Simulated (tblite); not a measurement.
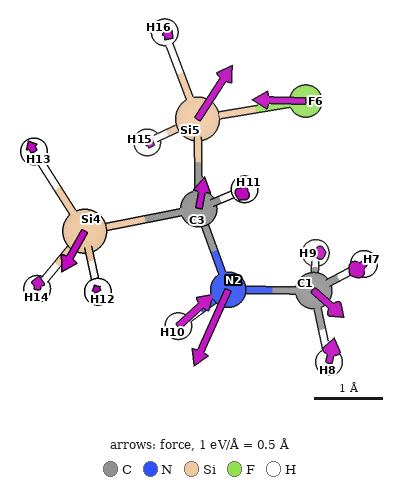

Starting geometry of C₂H₁₀FNSi₂ with the computed forces as purple arrows. A ball-and-stick model, seen at a tilt.

Level of theory: GFN2-xTB geometry optimisation, gas phase (tblite). 

### Is this structure relaxed? If not, where do the atoms go?

It isn't relaxed: the largest force vector, on N2, is 2.55 eV/Å. The final displacements have little in common with the starting forces (cosine between the two patterns 0.20). Over 73 geometry steps the energy falls by 12.5 kcal/mol. The atom that moves furthest after the best rigid fit is H13 (0.53 Å). Largest moves by element: H 0.53 Å, F 0.39 Å, C 0.20 Å, Si 0.19 Å, N 0.12 Å. Among the contacts that change: Si5–F6 1.694 → 1.618 Å, C3–Si4 1.861 → 1.910 Å, N2–C3 1.421 → 1.468 Å, C3–Si5 1.867 → 1.909 Å. Bond angles that change, for instance: N2–C3–Si5 107.8° → 115.6°, H12–Si4–H14 103.7° → 110.0°, H15–Si5–H16 109.4° → 115.2°. Among other motions, groups turn about N2–C3 by about 20°.

Cost: the GFN2-xTB geometry optimisation behind this (16 atoms in its input) needed 0.73 s (wall time) on one thread of Arm Neoverse N1, with a peak memory of 0.18 GiB. The host was shared with other jobs.
